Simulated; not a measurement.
# CH₂ClF₂Si: single-point calculation

CH₂ClF₂Si, multiplicity 2, set up with UKS r2SCANh/6-31G.

The geometry comes from this level: PBE0-D4/def2-TZVP.

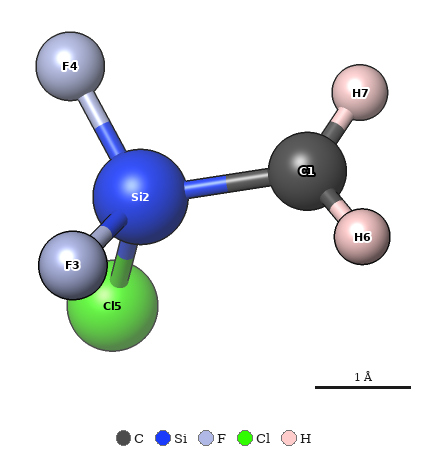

Figure 1. The structure as given in the input (ball-and-stick view, seen at a tilt; atoms are numbered from 1 in the order of the input). Bond lengths as drawn: Cl–Si 2.03 Å, C–H 1.08 Å, C–Si 1.81 Å and F–Si 1.58 Å.

## Input file
```yaml
crystal:
  periodic: [true, true, true]
  atoms:
    - {symbol: C, position_ang: [0.337228, 0.206971, 1.067818]}
    - {symbol: Si, position_ang: [-0.248345, -0.201149, -0.597444]}
    - {symbol: F, position_ang: [-0.045350, -1.737901, -0.901928]}
    - {symbol: F, position_ang: [-1.789499, 0.114411, -0.741522]}
    - {symbol: Cl, position_ang: [0.723872, 0.838758, -2.042412]}
    - {symbol: H, position_ang: [1.174887, -0.307774, 1.524940]}
    - {symbol: H, position_ang: [-0.091395, 1.018785, 1.644748]}
basis:
  gaussian: {orbitals: 6-31G}
magnetization: {spin_polarized: true, initial_magnetization: 1}
hamiltonian: {xc: {name: r2SCANh}}
accuracy: high
```

Run on 4 threads of Arm Neoverse V1, 23 GiB of memory available, shared host.

Launched with:
```bash
dft run in.yaml --threads 4 --pin off --events-out ev --progress --plain --max-ram 10444MiB
```

## Log
```
Error: YAML parse error: error: line 2 column 3: crystal: missing field `lattice` (a structure is typed as `lattice` and `atoms`, a molecule's as `atoms` in Å alone, or read from a run's directory, `checkpoint`)
 --> <input>:2:3
  |
1 | crystal:
2 |   periodic: [true, true, true]
  |   ^ crystal: missing field `lattice` (a structure is typed as `lattice` and `atoms`, a molecule's as `atoms` in Å alone, or read from a run's directory, `checkpoint`)
3 |   atoms:
4 |     - {symbol: C, position_ang: [0.337228, 0.206971, 1.067818]}
  |
```

## What the run reported

- outcome: refused by the program

## What went wrong

A setting was made wrong on purpose: periodic. The program refused the input: “YAML parse error: error: line 2 column 3: crystal: missing field `lattice` (a structure is typed as `lattice` and `atoms`, a molecule's as `atoms` in Å alone, or read from a run's directory, `checkpoint`) --> <input>:2:3 | 1 | crystal: 2 | periodic: [true, true, true] | ^ crystal: missing field `lattice` (a structure …”

Run time: the run behind this (7 atoms in its input) lasted 0.05 s of wall time on 4 threads of Arm Neoverse V1. The machine was shared with other jobs. The program was a development build.
